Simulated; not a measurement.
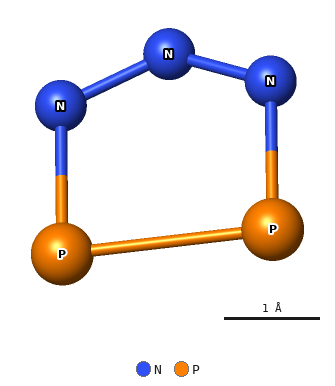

Fig. 1: The structure as given in the input (ball-and-stick view, seen at a tilt).

# Single-point calculation of P2N3 (charge −1)

The run: single-point calculation of P2N3, charge −1, multiplicity 3. Method and program: UKS LDA/def2-TZVPPD.

The geometry comes from this level: PBE0-D4/def2-TZVPPD.

**Input file**
```yaml
crystal:
  periodic: [false, false, false]
  atoms:
    - { symbol: "N", position_ang: [-0.07384385, -1.47914483, -0.1950504] }
    - { symbol: "N", position_ang: [1.08851448, -0.96290388, -0.26160815] }
    - { symbol: P, position_ang: [1.17847142, 0.71578977, 0.14219801] }
    - { symbol: P, position_ang: [-1.09946934, 0.82330714, 0.1874922] }
    - { symbol: "N", position_ang: [-1.18413271, -0.85561821, -0.21646166] }
magnetization:
  spin_polarized: true
  initial_magnetization: 2
total_charge: -1
basis:
  gaussian: { orbitals: def2-TZVPPD.json }
hamiltonian:
  xc: lda
```

Launch command:
```bash
dft run input.yaml --threads 4 --pin off --max-ram 10240MiB --backend cpu --events-out ev --progress --plain --runs-dir out
```

**Log**
```
Engine: dft, aarch64-unknown-linux-gnu
Functional definition: SPW92
  exchange = slater_x
  correlation = pw_c
1169 factors; their error is unknown
mean field evaluation 1: about -22942.9332 eV, gradient 2.4e1 eV
mean field evaluation 2: about -22932.4572 eV, gradient 5.4e1 eV
mean field evaluation 4: about -22943.5642 eV, gradient 1.7e1 eV
mean field evaluation 8: about -22945.0299 eV, gradient 1.1e-1 eV
mean field evaluation 16: about -22945.0062 eV, gradient 2.1e-3 eV
mean field evaluation 32: about -22942.3666 eV, gradient 1.5e1 eV
mean field evaluation 64: about -22944.5360 eV, gradient 2.6e0 eV
mean field -22945.00621341 eV, -843.2134256592 hartree, gradient 3.4e-5 eV, S^2 2.004188; 8 other end points of the search recorded, 0 dependent functions left out
reference -22945.00624865 eV, -843.2134269541 hartree; 27, 25 occupied and 180, 182 virtual orbitals, 1169 factors
Total energy: -22945.00624865 eV, -843.2134269541 hartree
```

**Results in brief**

- outcome: converged
- total energy: −22945.0062 eV
- ⟨S²⟩: 2.004
- SCF solution under orbital rotations: stable
- hardware: 4 threads of Arm Neoverse N1, 98 GiB of memory available, shared host
- wall time: 8 s (CPU time 28 s)
- peak memory: 0.44 GiB
